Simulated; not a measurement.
## Molecular dynamics, with input and output: CH$_{4}$BFSi (part 2 of 3)

CH$_{4}$BFSi; RKS revPBE-D4/cc-pVDZ. It belongs to a series of runs on one base structure; here: dynamics from the last frame of an earlier run.

Geometry of the input (Å):
```
C  0.1919  1.2012  -0.4327
Si -0.8849  -0.1952  0.4298
B  -0.0279  -1.9242  0.0168
F  0.2504  -3.1986  0.1196
H  -0.3971  2.1614  -0.2732
H  0.0480  0.9238  -1.5645
H  1.2662  1.2602  -0.1998
H  -0.4301  -0.7575  1.7511
```

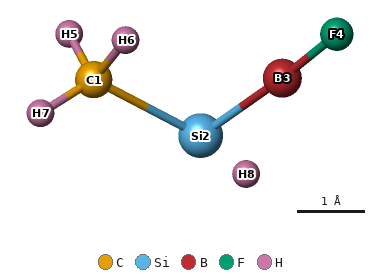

The geometry at step 107 of the log (ball-and-stick view, seen at a tilt; atoms are numbered from 1 in the order of the input).

### What the program printed, continued
```
md step    65: t =    32.50 fs  T =   682.5 K (target 759.1 K)  F+E_penalty+E_count = -12369.02447255 eV  E_kin = 0.529342 eV  conserved = -12368.50584429 eV  (31 SCF iters, 3 dispersion substeps)
md step    66: t =    33.00 fs  T =   710.4 K (target 750.3 K)  F+E_penalty+E_count = -12369.04594310 eV  E_kin = 0.550972 eV  conserved = -12368.50589347 eV  (30 SCF iters, 3 dispersion substeps)
md step    67: t =    33.50 fs  T =   742.7 K (target 741.5 K)  F+E_penalty+E_count = -12369.07079312 eV  E_kin = 0.575999 eV  conserved = -12368.50593526 eV  (30 SCF iters, 3 dispersion substeps)
md step    68: t =    34.00 fs  T =   778.7 K (target 732.8 K)  F+E_penalty+E_count = -12369.09856317 eV  E_kin = 0.603936 eV  conserved = -12368.50599764 eV  (30 SCF iters, 3 dispersion substeps)
md step    69: t =    34.50 fs  T =   817.8 K (target 724.0 K)  F+E_penalty+E_count = -12369.12872410 eV  E_kin = 0.634246 eV  conserved = -12368.50608823 eV  (31 SCF iters, 3 dispersion substeps)
md step    70: t =    35.00 fs  T =   858.7 K (target 715.3 K)  F+E_penalty+E_count = -12369.16030766 eV  E_kin = 0.665965 eV  conserved = -12368.50619950 eV  (30 SCF iters, 3 dispersion substeps)
md step    71: t =    35.50 fs  T =   899.4 K (target 706.5 K)  F+E_penalty+E_count = -12369.19172496 eV  E_kin = 0.697516 eV  conserved = -12368.50631772 eV  (30 SCF iters, 3 dispersion substeps)
md step    72: t =    36.00 fs  T =   937.0 K (target 697.7 K)  F+E_penalty+E_count = -12369.22080765 eV  E_kin = 0.726735 eV  conserved = -12368.50643607 eV  (29 SCF iters, 3 dispersion substeps)
md step    73: t =    36.50 fs  T =   968.2 K (target 689.0 K)  F+E_penalty+E_count = -12369.24484728 eV  E_kin = 0.750909 eV  conserved = -12368.50655304 eV  (29 SCF iters, 3 dispersion substeps)
md step    74: t =    37.00 fs  T =   989.7 K (target 680.2 K)  F+E_penalty+E_count = -12369.26134913 eV  E_kin = 0.767557 eV  conserved = -12368.50664930 eV  (30 SCF iters, 3 dispersion substeps)
md step    75: t =    37.50 fs  T =  1001.5 K (target 671.5 K)  F+E_penalty+E_count = -12369.27041776 eV  E_kin = 0.776751 eV  conserved = -12368.50675403 eV  (29 SCF iters, 3 dispersion substeps)
md step    76: t =    38.00 fs  T =  1005.5 K (target 662.7 K)  F+E_penalty+E_count = -12369.27342673 eV  E_kin = 0.779797 eV  conserved = -12368.50692868 eV  (29 SCF iters, 3 dispersion substeps)
md step    77: t =    38.50 fs  T =   999.5 K (target 653.9 K)  F+E_penalty+E_count = -12369.26881439 eV  E_kin = 0.775207 eV  conserved = -12368.50709920 eV  (29 SCF iters, 3 dispersion substeps)
md step    78: t =    39.00 fs  T =   980.2 K (target 645.2 K)  F+E_penalty+E_count = -12369.25367170 eV  E_kin = 0.760198 eV  conserved = -12368.50713425 eV  (28 SCF iters, 3 dispersion substeps)
md step    79: t =    39.50 fs  T =   946.4 K (target 636.4 K)  F+E_penalty+E_count = -12369.22714757 eV  E_kin = 0.734010 eV  conserved = -12368.50694404 eV  (29 SCF iters, 3 dispersion substeps)
md step    80: t =    40.00 fs  T =   901.8 K (target 627.7 K)  F+E_penalty+E_count = -12369.19201767 eV  E_kin = 0.699407 eV  conserved = -12368.50653977 eV  (29 SCF iters, 3 dispersion substeps)
md step    81: t =    40.50 fs  T =   854.0 K (target 618.9 K)  F+E_penalty+E_count = -12369.15435154 eV  E_kin = 0.662333 eV  conserved = -12368.50604836 eV  (29 SCF iters, 3 dispersion substeps)
md step    82: t =    41.00 fs  T =   812.3 K (target 610.1 K)  F+E_penalty+E_count = -12369.12152073 eV  E_kin = 0.629984 eV  conserved = -12368.50565085 eV  (29 SCF iters, 3 dispersion substeps)
md step    83: t =    41.50 fs  T =   784.2 K (target 601.4 K)  F+E_penalty+E_count = -12369.09948456 eV  E_kin = 0.608188 eV  conserved = -12368.50547997 eV  (29 SCF iters, 3 dispersion substeps)
md step    84: t =    42.00 fs  T =   773.0 K (target 592.6 K)  F+E_penalty+E_count = -12369.09080940 eV  E_kin = 0.599498 eV  conserved = -12368.50555308 eV  (29 SCF iters, 3 dispersion substeps)
md step    85: t =    42.50 fs  T =   777.3 K (target 583.8 K)  F+E_penalty+E_count = -12369.09436510 eV  E_kin = 0.602866 eV  conserved = -12368.50578966 eV  (29 SCF iters, 3 dispersion substeps)
md step    86: t =    43.00 fs  T =   792.6 K (target 575.1 K)  F+E_penalty+E_count = -12369.10647891 eV  E_kin = 0.614729 eV  conserved = -12368.50607997 eV  (29 SCF iters, 3 dispersion substeps)
md step    87: t =    43.50 fs  T =   813.1 K (target 566.3 K)  F+E_penalty+E_count = -12369.12258450 eV  E_kin = 0.630601 eV  conserved = -12368.50634093 eV  (29 SCF iters, 3 dispersion substeps)
md step    88: t =    44.00 fs  T =   833.4 K (target 557.6 K)  F+E_penalty+E_count = -12369.13854793 eV  E_kin = 0.646390 eV  conserved = -12368.50652995 eV  (30 SCF iters, 3 dispersion substeps)
md step    89: t =    44.50 fs  T =   849.9 K (target 548.8 K)  F+E_penalty+E_count = -12369.15144144 eV  E_kin = 0.659180 eV  conserved = -12368.50663149 eV  (30 SCF iters, 3 dispersion substeps)
md step    90: t =    45.00 fs  T =   860.8 K (target 540.0 K)  F+E_penalty+E_count = -12369.15990893 eV  E_kin = 0.667613 eV  conserved = -12368.50664536 eV  (30 SCF iters, 3 dispersion substeps)
md step    91: t =    45.50 fs  T =   866.3 K (target 531.3 K)  F+E_penalty+E_count = -12369.16412220 eV  E_kin = 0.671843 eV  conserved = -12368.50658687 eV  (30 SCF iters, 3 dispersion substeps)
md step    92: t =    46.00 fs  T =   867.3 K (target 522.5 K)  F+E_penalty+E_count = -12369.16491160 eV  E_kin = 0.672678 eV  conserved = -12368.50647857 eV  (30 SCF iters, 3 dispersion substeps)
md step    93: t =    46.50 fs  T =   864.5 K (target 513.8 K)  F+E_penalty+E_count = -12369.16260108 eV  E_kin = 0.670448 eV  conserved = -12368.50631211 eV  (31 SCF iters, 3 dispersion substeps)
md step    94: t =    47.00 fs  T =   859.1 K (target 505.0 K)  F+E_penalty+E_count = -12369.15829784 eV  E_kin = 0.666256 eV  conserved = -12368.50609191 eV  (31 SCF iters, 3 dispersion substeps)
md step    95: t =    47.50 fs  T =   855.9 K (target 496.2 K)  F+E_penalty+E_count = -12369.15575426 eV  E_kin = 0.663765 eV  conserved = -12368.50590694 eV  (31 SCF iters, 3 dispersion substeps)
md step    96: t =    48.00 fs  T =   859.9 K (target 487.5 K)  F+E_penalty+E_count = -12369.15901435 eV  E_kin = 0.666920 eV  conserved = -12368.50585469 eV  (32 SCF iters, 3 dispersion substeps)
md step    97: t =    48.50 fs  T =   872.0 K (target 478.7 K)  F+E_penalty+E_count = -12369.16865933 eV  E_kin = 0.676267 eV  conserved = -12368.50596742 eV  (29 SCF iters, 3 dispersion substeps)
md step    98: t =    49.00 fs  T =   887.7 K (target 470.0 K)  F+E_penalty+E_count = -12369.18130472 eV  E_kin = 0.688471 eV  conserved = -12368.50619071 eV  (30 SCF iters, 3 dispersion substeps)
md step    99: t =    49.50 fs  T =   901.3 K (target 461.2 K)  F+E_penalty+E_count = -12369.19237974 eV  E_kin = 0.699025 eV  conserved = -12368.50645787 eV  (30 SCF iters, 3 dispersion substeps)
md step   100: t =    50.00 fs  T =   907.8 K (target 452.4 K)  F+E_penalty+E_count = -12369.19792497 eV  E_kin = 0.704056 eV  conserved = -12368.50668134 eV  (30 SCF iters, 3 dispersion substeps)
md step   101: t =    50.50 fs  T =   903.7 K (target 443.7 K)  F+E_penalty+E_count = -12369.19517301 eV  E_kin = 0.700902 eV  conserved = -12368.50675436 eV  (30 SCF iters, 3 dispersion substeps)
md step   102: t =    51.00 fs  T =   888.5 K (target 434.9 K)  F+E_penalty+E_count = -12369.18357758 eV  E_kin = 0.689082 eV  conserved = -12368.50661693 eV  (30 SCF iters, 3 dispersion substeps)
md step   103: t =    51.50 fs  T =   865.2 K (target 426.2 K)  F+E_penalty+E_count = -12369.16557412 eV  E_kin = 0.670994 eV  conserved = -12368.50631000 eV  (30 SCF iters, 3 dispersion substeps)
md step   104: t =    52.00 fs  T =   839.8 K (target 417.4 K)  F+E_penalty+E_count = -12369.14595988 eV  E_kin = 0.651306 eV  conserved = -12368.50596735 eV  (30 SCF iters, 3 dispersion substeps)
md step   105: t =    52.50 fs  T =   818.8 K (target 408.6 K)  F+E_penalty+E_count = -12369.12991137 eV  E_kin = 0.635044 eV  conserved = -12368.50574038 eV  (30 SCF iters, 3 dispersion substeps)
md step   106: t =    53.00 fs  T =   806.5 K (target 399.9 K)  F+E_penalty+E_count = -12369.12077359 eV  E_kin = 0.625478 eV  conserved = -12368.50570466 eV  (30 SCF iters, 3 dispersion substeps)
md step   107: t =    53.50 fs  T =   803.5 K (target 391.1 K)  F+E_penalty+E_count = -12369.11906345 eV  E_kin = 0.623153 eV  conserved = -12368.50582569 eV  (31 SCF iters, 3 dispersion substeps)
md step   108: t =    54.00 fs  T =   807.9 K (target 382.3 K)  F+E_penalty+E_count = -12369.12323367 eV  E_kin = 0.626608 eV  conserved = -12368.50601082 eV  (31 SCF iters, 3 dispersion substeps)
md step   109: t =    54.50 fs  T =   817.2 K (target 373.6 K)  F+E_penalty+E_count = -12369.13116944 eV  E_kin = 0.633790 eV  conserved = -12368.50619287 eV  (31 SCF iters, 3 dispersion substeps)
md step   110: t =    55.00 fs  T =   828.6 K (target 364.8 K)  F+E_penalty+E_count = -12369.14082632 eV  E_kin = 0.642666 eV  conserved = -12368.50635354 eV  (31 SCF iters, 3 dispersion substeps)
md step   111: t =    55.50 fs  T =   839.5 K (target 356.1 K)  F+E_penalty+E_count = -12369.15002058 eV  E_kin = 0.651055 eV  conserved = -12368.50648713 eV  (31 SCF iters, 3 dispersion substeps)
md step   112: t =    56.00 fs  T =   846.8 K (target 347.3 K)  F+E_penalty+E_count = -12369.15652795 eV  E_kin = 0.656745 eV  conserved = -12368.50657766 eV  (31 SCF iters, 3 dispersion substeps)
md step   113: t =    56.50 fs  T =   848.5 K (target 338.5 K)  F+E_penalty+E_count = -12369.15863864 eV  E_kin = 0.658047 eV  conserved = -12368.50660453 eV  (30 SCF iters, 3 dispersion substeps)
md step   114: t =    57.00 fs  T =   843.7 K (target 329.8 K)  F+E_penalty+E_count = -12369.15569115 eV  E_kin = 0.654321 eV  conserved = -12368.50655123 eV  (31 SCF iters, 3 dispersion substeps)
md step   115: t =    57.50 fs  T =   833.3 K (target 321.0 K)  F+E_penalty+E_count = -12369.14840855 eV  E_kin = 0.646294 eV  conserved = -12368.50641572 eV  (30 SCF iters, 3 dispersion substeps)
md step   116: t =    58.00 fs  T =   820.2 K (target 312.3 K)  F+E_penalty+E_count = -12369.13893123 eV  E_kin = 0.636091 eV  conserved = -12368.50621885 eV  (30 SCF iters, 3 dispersion substeps)
md step   117: t =    58.50 fs  T =   808.2 K (target 303.5 K)  F+E_penalty+E_count = -12369.13043542 eV  E_kin = 0.626842 eV  conserved = -12368.50600859 eV  (28 SCF iters, 3 dispersion substeps)
md step   118: t =    59.00 fs  T =   801.8 K (target 294.7 K)  F+E_penalty+E_count = -12369.12632393 eV  E_kin = 0.621879 eV  conserved = -12368.50585175 eV  (31 SCF iters, 3 dispersion substeps)
md step   119: t =    59.50 fs  T =   804.2 K (target 286.0 K)  F+E_penalty+E_count = -12369.12915697 eV  E_kin = 0.623689 eV  conserved = -12368.50580942 eV  (31 SCF iters, 3 dispersion substeps)
md step   120: t =    60.00 fs  T =   816.2 K (target 277.2 K)  F+E_penalty+E_count = -12369.13971580 eV  E_kin = 0.633019 eV  conserved = -12368.50590146 eV  (31 SCF iters, 3 dispersion substeps)
md step   121: t =    60.50 fs  T =   836.3 K (target 268.5 K)  F+E_penalty+E_count = -12369.15671188 eV  E_kin = 0.648604 eV  conserved = -12368.50608638 eV  (31 SCF iters, 3 dispersion substeps)
md step   122: t =    61.00 fs  T =   861.1 K (target 259.7 K)  F+E_penalty+E_count = -12369.17743611 eV  E_kin = 0.667805 eV  conserved = -12368.50627289 eV  (31 SCF iters, 3 dispersion substeps)
md step   123: t =    61.50 fs  T =   887.0 K (target 250.9 K)  F+E_penalty+E_count = -12369.19913512 eV  E_kin = 0.687947 eV  conserved = -12368.50636940 eV  (31 SCF iters, 3 dispersion substeps)
md step   124: t =    62.00 fs  T =   912.4 K (target 242.2 K)  F+E_penalty+E_count = -12369.22036341 eV  E_kin = 0.707601 eV  conserved = -12368.50634451 eV  (31 SCF iters, 3 dispersion substeps)
md step   125: t =    62.50 fs  T =   937.4 K (target 233.4 K)  F+E_penalty+E_count = -12369.24142268 eV  E_kin = 0.726997 eV  conserved = -12368.50625542 eV  (31 SCF iters, 3 dispersion substeps)
md step   126: t =    63.00 fs  T =   963.4 K (target 224.6 K)  F+E_penalty+E_count = -12369.26349777 eV  E_kin = 0.747195 eV  conserved = -12368.50621244 eV  (31 SCF iters, 3 dispersion substeps)
md step   127: t =    63.50 fs  T =   991.0 K (target 215.9 K)  F+E_penalty+E_count = -12369.28703928 eV  E_kin = 0.768545 eV  conserved = -12368.50629464 eV  (30 SCF iters, 3 dispersion substeps)
md step   128: t =    64.00 fs  T =  1018.1 K (target 207.1 K)  F+E_penalty+E_count = -12369.31061234 eV  E_kin = 0.789606 eV  conserved = -12368.50648837 eV  (30 SCF iters, 3 dispersion substeps)
md step   129: t =    64.50 fs  T =  1041.0 K (target 198.4 K)  F+E_penalty+E_count = -12369.33109184 eV  E_kin = 0.807321 eV  conserved = -12368.50670735 eV  (31 SCF iters, 3 dispersion substeps)
md step   130: t =    65.00 fs  T =  1055.0 K (target 189.6 K)  F+E_penalty+E_count = -12369.34494294 eV  E_kin = 0.818237 eV  conserved = -12368.50686571 eV  (30 SCF iters, 3 dispersion substeps)
md step   131: t =    65.50 fs  T =  1057.0 K (target 180.8 K)  F+E_penalty+E_count = -12369.34953689 eV  E_kin = 0.819765 eV  conserved = -12368.50693221 eV  (30 SCF iters, 3 dispersion substeps)
md step   132: t =    66.00 fs  T =  1045.4 K (target 172.1 K)  F+E_penalty+E_count = -12369.34371593 eV  E_kin = 0.810757 eV  conserved = -12368.50692070 eV  (30 SCF iters, 3 dispersion substeps)
md step   133: t =    66.50 fs  T =  1020.4 K (target 163.3 K)  F+E_penalty+E_count = -12369.32766488 eV  E_kin = 0.791412 eV  conserved = -12368.50685317 eV  (30 SCF iters, 3 dispersion substeps)
md step   134: t =    67.00 fs  T =   983.8 K (target 154.6 K)  F+E_penalty+E_count = -12369.30257735 eV  E_kin = 0.762959 eV  conserved = -12368.50673617 eV  (30 SCF iters, 3 dispersion substeps)
md step   135: t =    67.50 fs  T =   938.0 K (target 145.8 K)  F+E_penalty+E_count = -12369.27049312 eV  E_kin = 0.727490 eV  conserved = -12368.50656517 eV  (30 SCF iters, 3 dispersion substeps)
md step   136: t =    68.00 fs  T =   887.1 K (target 137.0 K)  F+E_penalty+E_count = -12369.23439692 eV  E_kin = 0.688027 eV  conserved = -12368.50634597 eV  (28 SCF iters, 3 dispersion substeps)
md step   137: t =    68.50 fs  T =   836.1 K (target 128.3 K)  F+E_penalty+E_count = -12369.19813189 eV  E_kin = 0.648410 eV  conserved = -12368.50611152 eV  (30 SCF iters, 3 dispersion substeps)
md step   138: t =    69.00 fs  T =   789.6 K (target 119.5 K)  F+E_penalty+E_count = -12369.16545684 eV  E_kin = 0.612359 eV  conserved = -12368.50591292 eV  (30 SCF iters, 3 dispersion substeps)
md step   139: t =    69.50 fs  T =   750.7 K (target 110.8 K)  F+E_penalty+E_count = -12369.13875595 eV  E_kin = 0.582212 eV  conserved = -12368.50578736 eV  (30 SCF iters, 3 dispersion substeps)
md step   140: t =    70.00 fs  T =   720.4 K (target 102.0 K)  F+E_penalty+E_count = -12369.11881337 eV  E_kin = 0.558704 eV  conserved = -12368.50575841 eV  (30 SCF iters, 3 dispersion substeps)
md step   141: t =    70.50 fs  T =   698.3 K (target 93.2 K)  F+E_penalty+E_count = -12369.10539115 eV  E_kin = 0.541541 eV  conserved = -12368.50584943 eV  (30 SCF iters, 3 dispersion substeps)
md step   142: t =    71.00 fs  T =   682.6 K (target 84.5 K)  F+E_penalty+E_count = -12369.09717557 eV  E_kin = 0.529376 eV  conserved = -12368.50605229 eV  (30 SCF iters, 3 dispersion substeps)
md step   143: t =    71.50 fs  T =   670.0 K (target 75.7 K)  F+E_penalty+E_count = -12369.09154662 eV  E_kin = 0.519622 eV  conserved = -12368.50630190 eV  (30 SCF iters, 3 dispersion substeps)
md step   144: t =    72.00 fs  T =   656.5 K (target 66.9 K)  F+E_penalty+E_count = -12369.08526566 eV  E_kin = 0.509122 eV  conserved = -12368.50649683 eV  (30 SCF iters, 3 dispersion substeps)
md step   145: t =    72.50 fs  T =   639.0 K (target 58.2 K)  F+E_penalty+E_count = -12369.07591760 eV  E_kin = 0.495548 eV  conserved = -12368.50654651 eV  (30 SCF iters, 3 dispersion substeps)
md step   146: t =    73.00 fs  T =   617.2 K (target 49.4 K)  F+E_penalty+E_count = -12369.06323252 eV  E_kin = 0.478668 eV  conserved = -12368.50642147 eV  (30 SCF iters, 3 dispersion substeps)
md step   147: t =    73.50 fs  T =   594.0 K (target 40.7 K)  F+E_penalty+E_count = -12369.04945147 eV  E_kin = 0.460657 eV  conserved = -12368.50618008 eV  (31 SCF iters, 3 dispersion substeps)
md step   148: t =    74.00 fs  T =   574.0 K (target 31.9 K)  F+E_penalty+E_count = -12369.03836671 eV  E_kin = 0.445138 eV  conserved = -12368.50594734 eV  (31 SCF iters, 3 dispersion substeps)
```

Run time: the revPBE-D4/cc-pVDZ dynamics run behind this (8 atoms in its input) needed 5.2 min on one thread of Arm Neoverse V1, with a peak memory of 0.11 GiB. The command was `dft run input.yaml --threads 1 --pin off --max-ram 2048MiB --backend cpu --events-out ev --progress --plain --runs-dir out`. The host was shared, so the time is rough. The program was a development build.
